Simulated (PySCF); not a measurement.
C4H15NSi3 (SMILES [SiH3]N([SiH3])[SiH2]CC1CC1)

```xyz
23

Si   -2.5653   -1.2677    1.1262
N    -2.0438   -0.1739   -0.1276
Si   -3.1081    1.0840   -0.6938
Si   -0.4525   -0.3349   -0.8304
C     0.8675   -0.1556    0.5239
C     2.2597   -0.3591   -0.0165
C     3.4386    0.2837    0.6509
C     2.9721    0.7733   -0.6883
H    -1.6117   -2.3745    1.1891
H    -2.6013   -0.5552    2.4079
H    -3.8987   -1.7670    0.7876
H    -3.4975    0.7890   -2.0751
H    -4.2772    1.1067    0.1824
H    -2.4076    2.3688   -0.6322
H    -0.3020    0.7109   -1.8445
H    -0.3541   -1.6537   -1.4714
H     0.6790   -0.8782    1.3213
H     0.8007    0.8334    0.9806
H     2.4184   -1.3449   -0.4375
H     4.3695   -0.2610    0.7051
H     3.2545    0.9090    1.5118
H     2.4720    1.7288   -0.7328
H     3.5830    0.5653   -1.5535
```

Geometry: GFN2-xTB.

All numbers below come from PBE0/pcSseg-1, SCF density, gas phase, non-relativistic in PySCF 2.14.0.

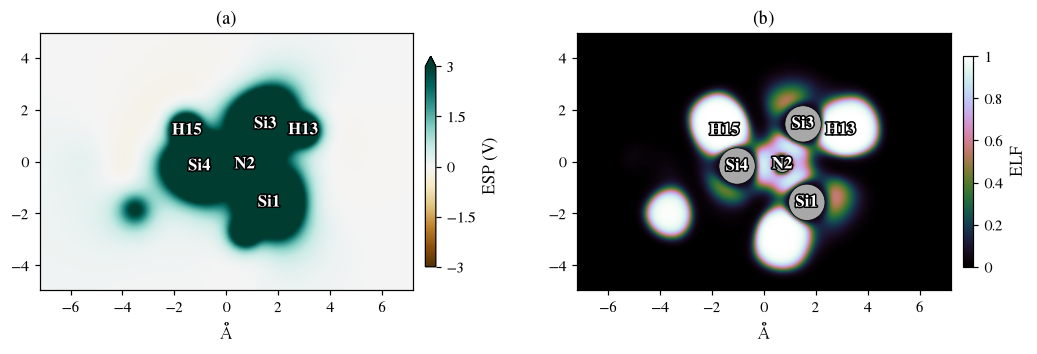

Figure 1. (a) molecular electrostatic potential; (b) electron localisation function on the plane of atoms Si3, N2 and Si4. Grey discs cover the atomic cores in the ELF map.

Question: Interpret the plot.

Answer: The section cuts through Si, N and H sites. Si–N (1.74 Å): the ELF peaks at about 0.90 between the atoms: a shared but strongly polarised pair. Si–H (1.46 Å): the ELF climbs to about 1 towards the hydrogen, as it does in any bond to H. The potential has no marked negative region in this plane.

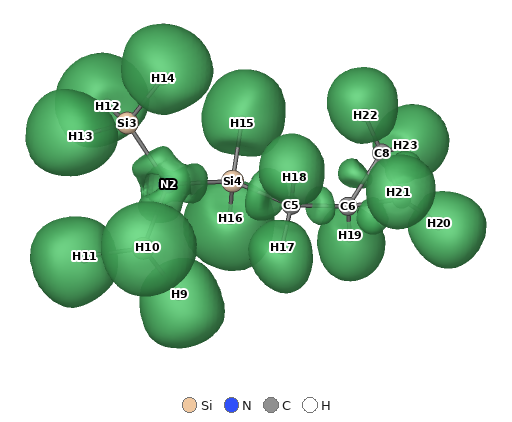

Figure 2. Isosurface of the electron localisation function at 0.8 (green), seen at a tilt. Core shells and regions of very low density are left out.

Question: Where are the electrons localised?

Answer: The surface consists of four regions between bonded C–C atoms (shared pairs), one region between bonded C–Si atoms (shared pairs), 15 regions around hydrogen nuclei and one region on N in which the atom's valence shell and bonds are merged. Along the contacts the grid gives the following. C–C (1.50 Å): the ELF peaks at about 0.90 between the atoms (localised, covalent bonding).

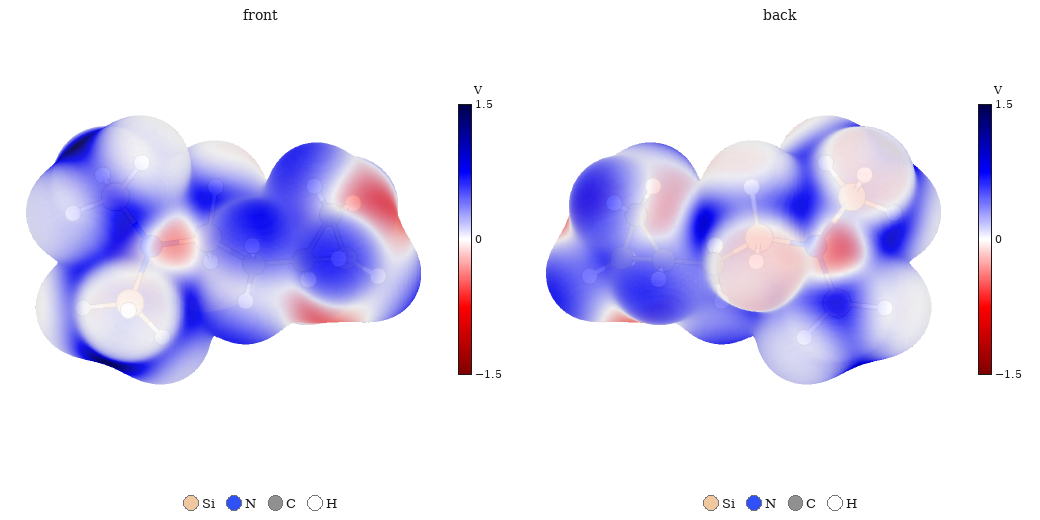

Figure 3. The molecular electrostatic potential painted on the density surface at 0.002 e/bohr³, seen from the front and from behind; the colour scale runs from red (negative) to blue (positive).

Question: Which sites attract a positive test charge, and which a negative one?

Answer: A positive charge is drawn to the negative regions and a negative charge to the positive ones. The most negative region (about −0.5 V, or −12 kcal/mol for a unit charge) lies over C7 and C8, the most positive (about +1.3 V, or +30 kcal/mol for a unit charge) over Si1 and Si3.

Question: What dipole moment does the calculation give?

Answer: Its dipole moment is 0.59 D.

The PBE0/pcSseg-1 NMR shielding run behind this (23 atoms in its input) took 1.8 min of wall time on one thread of Arm Neoverse N1, with a peak memory of 1.1 GiB. The host was shared with other jobs.
